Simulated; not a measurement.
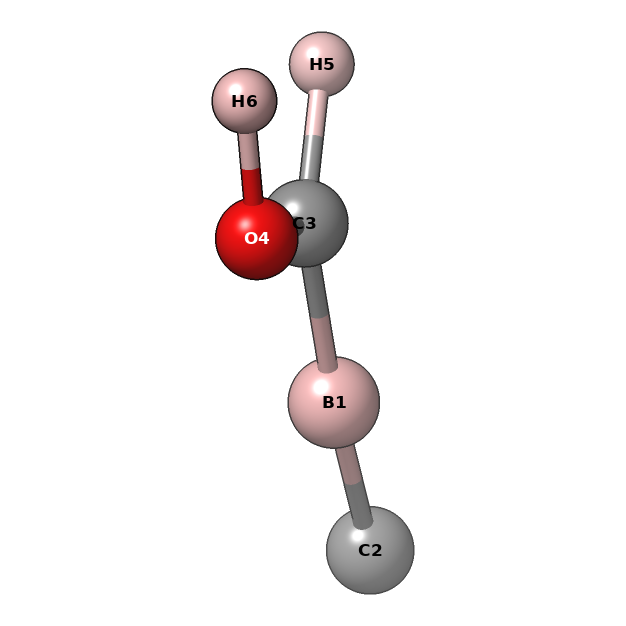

C3 lies behind O4. The molecule seen a little off the O4–C3 bond, O4 in front. Depth is shown by fading: the farther an atom, the more it takes the colour of the background. State: neutral, doublet. The computed structure is the end point of a PBE0-D4/def2-TZVP optimisation. No frequency run is at hand to confirm it as a minimum.

**What is the torsion angle H6–O4–C3–B1? The sign is positive where the front bond must turn clockwise to cover the back bond.**

180°, antiperiplanar (anti).

Timing: the PBE0-D4/def2-TZVP run behind this (6 atoms in its input) needed 14 s (wall time) on 2 threads of AMD EPYC 9B45. The host was shared with other jobs. The program was a development build.
